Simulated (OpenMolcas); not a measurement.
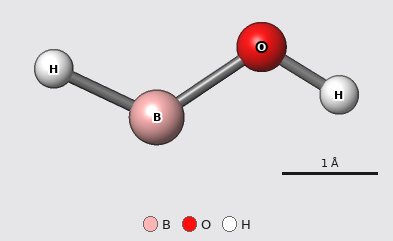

Fig. 1: The input geometry (ball-and-stick view, seen on its broad side). Bond lengths as drawn: B–H 1.20 Å, B–O 1.33 Å and H–O 0.96 Å.

Single-point calculation of BH2O (part 1 of 2)

BH2O, multiplicity 2, computed with HF/ANO-R0, ROHF, sfX2C (OpenMolcas 26.06).

The geometry comes from this level: PBE0-D4/def2-TZVP.

**Log**
```
--- Start Module: gateway ---

                                              &GATEWAY

                       available to each process: 1.9 GB of memory, 1 thread

++    Symmetry information:
      ---------------------

                    Character Table for C1

                             E
                    a        1  x, y, xy, Rz, z, xz, Ry, yz, Rx, I
--

++    Basis set information:
      ----------------------

      Basis set label: B.ANO-R...2S1P.

      Electronic valence basis set:
      ------------------
      Associated Effective Charge   5.000000 au
      Associated Actual Charge      5.000000 au
      Nuclear Model: Finite nucleus - Gaussian distribution
        Gaussian exponent, Xi/bohr**(-2):  7.11787E+08

      Shell  nPrim  nBasis  Cartesian Spherical Contaminant
         s      12       2        X
         p       7       1        X

      Basis set label: O.ANO-R...2S1P.

      Electronic valence basis set:
      ------------------
      Associated Effective Charge   8.000000 au
      Associated Actual Charge      8.000000 au
      Nuclear Model: Finite nucleus - Gaussian distribution
        Gaussian exponent, Xi/bohr**(-2):  5.86314E+08

      Shell  nPrim  nBasis  Cartesian Spherical Contaminant
         s      13       2        X
         p       8       1        X

      Basis set label: H.ANO-R...1S.

      Electronic valence basis set:
      ------------------
      Associated Effective Charge   1.000000 au
      Associated Actual Charge      1.000000 au
      Nuclear Model: Finite nucleus - Gaussian distribution
        Gaussian exponent, Xi/bohr**(-2):  2.12482E+09

      Shell  nPrim  nBasis  Cartesian Spherical Contaminant
         s       7       1        X
--

++    Molecular structure info:
      -------------------------

                    ************************************************
                    **** Cartesian Coordinates / bohr, angstrom ****
                    ************************************************

     Center  Label                x              y              z                     x              y              z
        1      B1              -0.011527      -0.917462       0.733781             -0.006100      -0.485500       0.388300
        2      O2               0.226200       1.028956      -0.847731              0.119700       0.544500      -0.448600
        3      H3              -2.011047      -1.950953       1.021019             -1.064200      -1.032400       0.540300
        4      H4               1.901253       1.725698      -0.945430              1.006100       0.913200      -0.500300

                    ***************************************
                    *    InterNuclear Distances / bohr    *
                    ***************************************

               1 B1            2 O2            3 H3            4 H4
    1 B1       0.000000
    2 O2       2.519174        0.000000
    3 H3       2.269072        4.168616        0.000000
    4 H4       3.669438        1.816810        5.717585        0.000000

                    *******************************************
                    *    InterNuclear Distances / angstrom    *
                    *******************************************

               1 B1            2 O2            3 H3            4 H4
    1 B1       0.000000
    2 O2       1.333089        0.000000
    3 H3       1.200741        2.205937        0.000000
    4 H4       1.941783        0.961414        3.025616        0.000000

                    **************************************
                    *    Valence Bond Angles / degree    *
                    **************************************
                          Atom centers                 Phi
                      2 O2       1 B1       3 H3       120.97
                      1 B1       2 O2       4 H4       114.65

           ***************************************************************
           *              Valence Dihedral Angles / degree               *
           ***************************************************************
                    Atom centers                       Phi1     Phi2     Theta
           3 H3       1 B1       2 O2       4 H4        120.97   114.65  -179.99
--

            Nuclear Potential Energy             25.94169642 au

--- Stop Module: gateway /rc=_RC_ALL_IS_WELL_ ---

--- Start Module: seward ---

                                              &SEWARD

                       available to each process: 1.9 GB of memory, 1 thread

               SEWARD will generate:
                  Multipole Moment integrals up to order  2
                  Kinetic Energy integrals
                  Nuclear Attraction integrals (finite nuclei - Gaussian type)
                  One-Electron Hamiltonian integrals
                  Velocity integrals
                  Relativistic X2C integrals
                  Orbital angular momentum around (  0.1165   0.2112  -0.1862 )
                  Velocity quadrupole around (  0.1165   0.2112  -0.1862 )
                  Atomic mean-field integrals
                  Two-Electron Repulsion integrals

                   Integrals are discarded if absolute value <: 1.00E-14
                   Integral cutoff threshold is set to       <: 1.00E-16

            Nuclear Potential Energy             25.94169642 au

      Basis set specifications :
      Symmetry species         a
      Basis functions           12

--- Stop Module: seward /rc=_RC_ALL_IS_WELL_ ---
--- Module seward spent 1 second ---

--- Start Module: scf ---

                                                &SCF

                       available to each process: 1.9 GB of memory, 1 thread

++    Input section:
      --------------

      Header of the integral files:

      Cartesian coordinates in angstrom:
      -----------------------------------------------------
      No.  Label        X            Y            Z
      -----------------------------------------------------
       1   B1        -0.00610000  -0.48550000   0.38830000
       2   O2         0.11970000   0.54450000  -0.44860000
       3   H3        -1.06420000  -1.03240000   0.54030000
       4   H4         1.00610000   0.91320000  -0.50030000
      -----------------------------------------------------
      Nuclear repulsion energy =   25.94169642
--

++    Orbital specifications:
      -----------------------

      Symmetry species               1
                                     a
      Frozen orbitals                0
      Occupied orbitals alpha        8
      Occupied orbitals beta         7
      Secondary orbitals alpha       4
      Secondary orbitals beta        5
      Deleted orbitals               0
      Total number of orbitals      12
      Number of basis functions     12
--

      Molecular charge                           0.000

++    Optimization specifications:
      ----------------------------

      SCF Algorithm: Conventional USCF
      D(i)-D(i-1) density differences are used
      Number of density matrices in core                 5
      Maximum number of NDDO SCF iterations            400
      Maximum number of HF SCF iterations              400
      Threshold for SCF energy change             1.00E-09
      Threshold for density matrix                1.00E-04
      Threshold for Fock matrix                   1.50E-04
      Threshold for linear dependence             1.00E-09
      Threshold at which DIIS is turned on        1.50E-01
      Maximum depth in the DIIS procedure                5
      Maximum depth in the BFGS Hessian update          30
      Threshold at which QNR/C2DIIS is turned on  7.50E-02
      Threshold for Norm(delta) (QNR/C2DIIS)      1.00E-03
      All orbitals punched on: UHFORB
--

      Input vectors read from INPORB
      Orbital file label: *Guess orbitals

++ Convergence information
                               UHF SCF        iterations: Energy and convergence statistics

Iter     Tot. SCF        One-elec.       Two-elec.     Energy      Max Dij or  Max Fij      DNorm      TNorm      AccCon     Time
         Energy          Energy          Energy        Change      Delta Norm                                                in Sec.
   1  -100.142027765  -190.549484189    64.465759999   0.00E+00    5.46E-01*   2.39E-01*    5.39E+00   2.94E+01   None         0.
   2  -100.270366044  -186.164345338    59.952282869  -1.28E-01*   2.84E-01*   1.52E-01*    2.46E+00   2.83E+01   EDIIS        0.
   3  -100.380519445  -189.349529320    63.027313450  -1.10E-01*   1.86E-01*   7.84E-02*    9.07E-01   2.91E+01   EDIIS        0.
   4  -100.397471423  -187.726777212    61.387609363  -1.70E-02*   1.12E-01*   4.82E-02*    8.00E-01   2.87E+01   EDIIS        0.
   5  -100.407011311  -188.703088645    62.354380909  -9.54E-03*   4.54E-02*   1.58E-02*    3.40E-01   2.89E+01   c2DIIS       0.
   6  -100.409914912  -188.377389684    62.025778348  -2.90E-03*   3.78E-02*   6.85E-03*    1.37E-01   2.88E+01   QNRc2DIIS    0.
   7  -100.410307109  -188.374992127    62.022988593  -3.92E-04*   7.07E-02*   4.12E-03*    7.81E-02   2.88E+01   QNRc2DIIS    0.
   8  -100.410619733  -188.361356668    62.009040510  -3.13E-04*   1.04E-02*   1.64E-03*    1.43E-01   2.88E+01   QNRc2DIIS    0.
   9  -100.410643582  -188.365984238    62.013644231  -2.38E-05*   2.05E-02*   1.59E-03*    1.74E-02   2.88E+01   QNRc2DIIS    0.
  10  -100.410669320  -188.366843811    62.014478066  -2.57E-05*   3.25E-03*   5.59E-04*    3.35E-02   2.88E+01   QNRc2DIIS    0.
  11  -100.410671423  -188.364766107    62.012398259  -2.10E-06*   6.63E-03*   4.40E-04*    4.85E-03   2.88E+01   QNRc2DIIS    0.
  12  -100.410673844  -188.363831553    62.011461284  -2.42E-06*   8.62E-04    7.94E-05     1.10E-02   2.88E+01   QNRc2DIIS    0.
  13  -100.410673927  -188.363690551    62.011320199  -8.32E-08*   4.43E-04    4.71E-05     1.71E-03   2.88E+01   QNRc2DIIS    0.
  14  -100.410673947  -188.364176760    62.011806388  -1.96E-08*   7.12E-05    1.40E-05     9.22E-04   2.88E+01   QNRc2DIIS    0.
  15  -100.410673948  -188.364044111    62.011673738  -1.19E-09*   4.68E-05    4.71E-06     1.40E-04   2.88E+01   QNRc2DIIS    0.
  16  -100.410673948  -188.364037920    62.011667547  -2.67E-10    7.52E-06    1.31E-06     1.07E-04   2.88E+01   QNRc2DIIS    0.

       Convergence after  16 Iterations
--

 *****************************************************************************************************************************
 *                                             SCF/KS-DFT Program, Final results                                             *
 *                                                       Final Results                                                       *
 *****************************************************************************************************************************

::    Total SCF energy                               -100.4106739481
      One-electron energy                            -188.3640379205
      Two-electron energy                              62.0116675475
      Nuclear repulsion energy                         25.9416964249
      Kinetic energy (interpolated)                   102.0766573129
      Virial theorem                                    0.9836790956
      Total spin, S(S+1)                                0.7574495160
      Total spin, S                                     0.5037178468
      Max non-diagonal density matrix element           0.0000044331
      Max non-diagonal Fock matrix element              0.0000005546

      No orbitals printed

++    Static properties:
      ------------------

      LoProp Charges per center

                   B1       O2       H3       H4
      Nuclear      5.0000   8.0000   1.0000   1.0000
      Electronic  -5.1532  -8.2206  -0.9815  -0.6447

      Total       -0.1532  -0.2206   0.0185   0.3553
--

      No orbitals printed

++    Molecular charges:
      ------------------

      Mulliken charges per centre
      ---------------------------

                            B1                      O2                      H3                      H4
                     alpha        beta       alpha        beta       alpha        beta       alpha        beta
      Total        3.0262      2.0179      4.2154      4.2077      0.4800      0.4777      0.2784      0.2967
      Total              5.0441                  8.4231                  0.9577                  0.5751

      Charge           -0.0441                 -0.4231                  0.0423                  0.4249

      Total electronic charge=   15.000000

      Total            charge=   -0.000000
--

++    Static properties:
      ------------------

      LoProp Charges per center

                   B1       O2       H3       H4
      Nuclear      5.0000   8.0000   1.0000   1.0000
      Electronic  -5.1532  -8.2206  -0.9815  -0.6447

      Total       -0.1532  -0.2206   0.0185   0.3553
--

++    Natural Bond Order analysis
      ---------------------------
      Based on LoProp computed density
      -------------------------------------------------------------------------------------
      Atom A       Atom B       Bond Order
      -------------------------------------------------------------------------------------
      NBO located      0.994 non-bonded electrons on atom B1
      NBO located      0.999 non-bonded electrons on atom O2
      NBO located      0.956 non-bonded electrons on atom O2
      The remaining    5.365 electrons are to be considered as diffuse
--

++    Molecular orbitals:
      -------------------

      Title: Natural orbitals

      Molecular orbitals for symmetry species 1: a
```

Time and hardware: the OpenMolcas run behind this (4 atoms in its input) took 4.2 s of wall time on one thread of AMD EPYC 7B13 (Zen 3). The command was `pymolcas step1.input > step1.log`. The host was shared, so the time is rough.
